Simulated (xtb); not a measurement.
**GFN1-xTB run of CH7NOSi2 (SMILES O=C([SiH3])N[SiH3])**

Aim: the energy change on altering one bond length of CH7NOSi2 at GFN1-xTB, from 2 runs. 

The calculation is run with xtb 6.7.1.

18 further runs of the same task are left out: 18 set aside as unsound or not needed.

## Step 1: The system as given

The species is CH7NOSi2 (12 atoms), meant as a singlet with charge 0. As SMILES, `O=C([SiH3])N[SiH3]`. The shape is that of a GFN2-xTB optimisation. This is one conformer, not always the lowest.

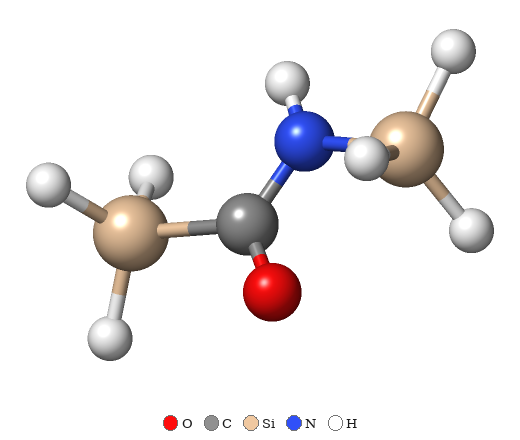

Viewed from a chosen angle; oxygen red, carbon grey, silicon light orange, nitrogen blue, hydrogen white.

## Step 2: Energy and forces at GFN1-xTB

File input.inp:

```
$chrg 0
$spin 0
$end
```

File input.xyz:

```xyz
12

O      0.83587    -1.08924    -0.75213
C      0.35444    -0.41691     0.15133
Si     0.84422    -0.68043     1.97943
N     -0.52023     0.54224    -0.19929
Si    -0.78459     0.62212    -1.93987
H     -0.32876    -0.37394     2.80608
H      1.28609    -2.05749     2.15396
H      1.91159     0.27249     2.29033
H     -0.94453     1.12084     0.50687
H      0.47006     0.97088    -2.59048
H     -1.37258    -0.63286    -2.38542
H     -1.75157     1.72229    -2.02080
```

Run with:

```console
xtb input.xyz --grad -I input.inp --gfn 1 -P 1 | tee input.out
```

What it wrote:

```text
* xtb version 6.7.1
[...]
          :  # basis functions                  46          :
[...]
          :  # electrons                        30          :
[...]
          :  Hamiltonian                  GFN1-xTB          :
[...]
          :  net charge                          0          :
          :  unpaired electrons                  0          :
[...]
   *** convergence criteria satisfied after 10 iterations ***
[...]
         ::                     SUMMARY                     ::
         :::::::::::::::::::::::::::::::::::::::::::::::::::::
         :: total energy             -17.542332852311 Eh    ::
         :: gradient norm              0.053434491315 Eh/a0 ::
         :: HOMO-LUMO gap              3.491620788326 eV    ::
         ::.................................................::
         :: SCC energy               -17.691259383652 Eh    ::
         :: -> electrostatic           0.064990213026 Eh    ::
         :: repulsion energy           0.153348105710 Eh    ::
         :: dispersion energy         -0.004421574368 Eh    ::
         :: halogen bond corr.         0.000000000000 Eh    ::
         :: add. restraining           0.000000000000 Eh    ::
         :: total charge              -0.000000000000 e     ::
         :::::::::::::::::::::::::::::::::::::::::::::::::::::
[...]
        15        2.0000           -0.4200731             -11.4308 (HOMO)
        16                         -0.2917584              -7.9391 (LUMO)
[...]
     #   Z sym  total        # sym  WBO       # sym  WBO       # sym  WBO
 ---------------------------------------------------------------------------
     1   8 O    2.095 --     2 C    1.544     5 Si   0.229     4 N    0.155
                             3 Si   0.145
     2   6 C    3.798 --     1 O    1.544     4 N    1.199     3 Si   0.923
     3  14 Si   3.962 --     7 H    0.929     6 H    0.929     8 H    0.928
                             2 C    0.923     1 O    0.145
     4   7 N    3.401 --     2 C    1.199     5 Si   1.038     9 H    0.913
                             1 O    0.155
     5  14 Si   4.198 --     4 N    1.038    12 H    0.941    10 H    0.939
                            11 H    0.939     1 O    0.229
     6   1 H    0.989 --     3 Si   0.929
     7   1 H    0.991 --     3 Si   0.929
     8   1 H    0.991 --     3 Si   0.928
     9   1 H    0.958 --     4 N    0.913
[...]
          | TOTAL ENERGY              -17.542332852311 Eh   |
          | GRADIENT NORM               0.053434491315 Eh/α |
          | HOMO-LUMO GAP               3.491620788326 eV   |
           -------------------------------------------------
[...]
```

Standard error:

```text
normal termination of xtb
```

Run time: 0.056 s. Hardware: 1 thread of Intel Xeon Platinum 8259CL at 2.50GHz (Skylake/Cascade Lake), shared host.

## Step 3: The distorted shape at the same level

File .CHRG:

```
0
```

File .UHF:

```
0
```

File input.xyz:

```xyz
12
CH7NOSi2
O      1.27320    -1.56881    -0.57682
C      0.79177    -0.89648     0.32664
Si     1.28155    -1.16000     2.15474
N     -0.52023     0.54224    -0.19929
Si    -0.78459     0.62212    -1.93987
H      0.10857    -0.85351     2.98139
H      1.72342    -2.53706     2.32927
H      2.34892    -0.20708     2.46564
H     -0.94453     1.12084     0.50687
H      0.47006     0.97088    -2.59048
H     -1.37258    -0.63286    -2.38542
H     -1.75157     1.72229    -2.02080
```

Run with:

```console
xtb input.xyz --gfn 1 --grad | tee run.log
```

What it wrote:

```text
* xtb version 6.7.1
[...]
          :  # basis functions                  46          :
[...]
          :  # electrons                        30          :
[...]
          :  Hamiltonian                  GFN1-xTB          :
[...]
          :  net charge                          0          :
          :  unpaired electrons                  0          :
[...]
   *** convergence criteria satisfied after 12 iterations ***
[...]
         ::                     SUMMARY                     ::
         :::::::::::::::::::::::::::::::::::::::::::::::::::::
         :: total energy             -17.451757554551 Eh    ::
         :: gradient norm              0.114625008016 Eh/a0 ::
         :: HOMO-LUMO gap              1.646767852537 eV    ::
         ::.................................................::
         :: SCC energy               -17.577721759979 Eh    ::
         :: -> electrostatic           0.060273059738 Eh    ::
         :: repulsion energy           0.130241145119 Eh    ::
         :: dispersion energy         -0.004276939691 Eh    ::
         :: halogen bond corr.         0.000000000000 Eh    ::
         :: add. restraining           0.000000000000 Eh    ::
         :: total charge               0.000000000000 e     ::
         :::::::::::::::::::::::::::::::::::::::::::::::::::::
[...]
        15        2.0000           -0.4059081             -11.0453 (HOMO)
        16                         -0.3453904              -9.3986 (LUMO)
[...]
     #   Z sym  total        # sym  WBO       # sym  WBO       # sym  WBO
 ---------------------------------------------------------------------------
     1   8 O    2.254 --     2 C    1.884     4 N    0.204     3 Si   0.114
     2   6 C    3.638 --     1 O    1.884     3 Si   0.922     4 N    0.674
     3  14 Si   3.939 --     6 H    0.926     2 C    0.922     7 H    0.920
                             8 H    0.920     4 N    0.116     1 O    0.114
     4   7 N    3.261 --     5 Si   1.321     9 H    0.911     2 C    0.674
                             1 O    0.204     3 Si   0.116
     5  14 Si   4.304 --     4 N    1.321    10 H    0.941    11 H    0.941
                            12 H    0.934
     6   1 H    0.991 --     3 Si   0.926
     7   1 H    0.991 --     3 Si   0.920
     8   1 H    0.991 --     3 Si   0.920
     9   1 H    0.958 --     4 N    0.911
    10   1 H    0.991 --     5 Si   0.941
[...]
          | TOTAL ENERGY              -17.451757554551 Eh   |
          | GRADIENT NORM               0.114625008016 Eh/α |
          | HOMO-LUMO GAP               1.646767852537 eV   |
           -------------------------------------------------
[...]
```

Standard error:

```text
normal termination of xtb
```

It took 0.084 s on 1 thread of Intel Xeon Platinum 8259CL at 2.50GHz (Skylake/Cascade Lake), shared host.

## Step 4: What came out

At GFN1-xTB:

```
                                                         quantity          value
                                        first shape: total energy   -17.54233 Eh
                                       first shape: dipole moment         4.20 D
                                         first shape: HOMO energy      -11.43 eV
                                         first shape: LUMO energy       -7.94 eV
                                       first shape: HOMO–LUMO gap        3.49 eV
                                   first shape: dispersion energy  -11.61 kJ/mol
                            first shape: largest force on an atom     1.525 eV/Å
                                    distorted shape: total energy   -17.45176 Eh
                                   distorted shape: dipole moment         3.77 D
                                     distorted shape: HOMO energy      -11.05 eV
                                     distorted shape: LUMO energy       -9.40 eV
                                   distorted shape: HOMO–LUMO gap        1.65 eV
                               distorted shape: dispersion energy  -11.23 kJ/mol
                        distorted shape: largest force on an atom     3.521 eV/Å
energy change with the C2–N4 bond stretched from 1.345 to 2.017 Å       2.465 eV
```

What this shows: With the C2–N4 bond stretched from 1.345 to 2.017 Å the energy rises by 2.46 eV (57 kcal/mol). The first shape isn't relaxed at this level, so the change isn't measured from a minimum. The largest force (first shape) is 1.53 eV/Å: the shape isn't a stationary point for this species at this level. Mulliken charges (distorted shape) run from -0.47 on N4 to +0.39 on C2.
